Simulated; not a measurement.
# 67P₂O₅–33MgO (mol %) glass: distribution of bond angles

A 67P₂O₅–33MgO (mol %) glass at 2.32 g/cm³. The cell comes from a melt at 4000 K, run with the pair potential of Pedone and co-workers (2006) and cooled to 300 K at 25 K/ps. After that the atoms were relaxed with PBE in the fixed cell. The density was set from the start.

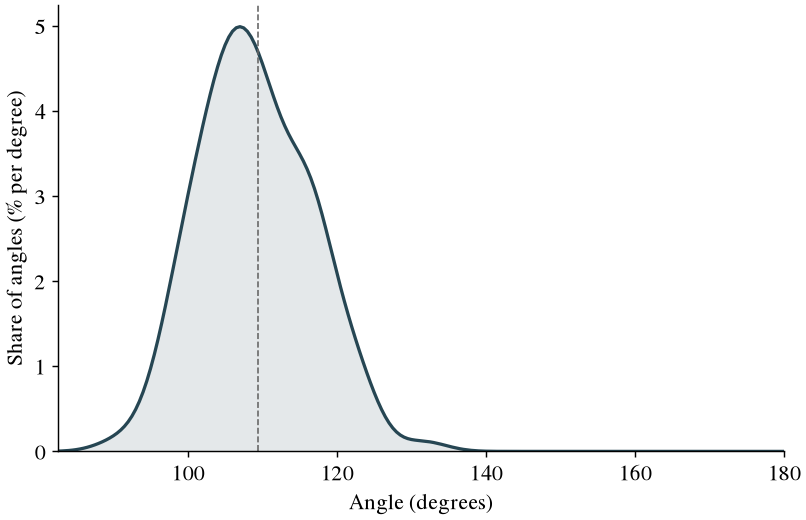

The O–P–O angles average 109.0° with a standard deviation of 7.3°; every P atom has four neighbours, and a regular tetrahedron has 109.5° (dashed). The curve is smoothed by 3°.

Values given without a source come from calculations.

Run time: 4.1 min on 4 threads of Arm Neoverse V2, shared host (relaxation of atoms, PBE, MgP4O11, 80 atoms, k-mesh 1×1×1, cutoff 420 eV).
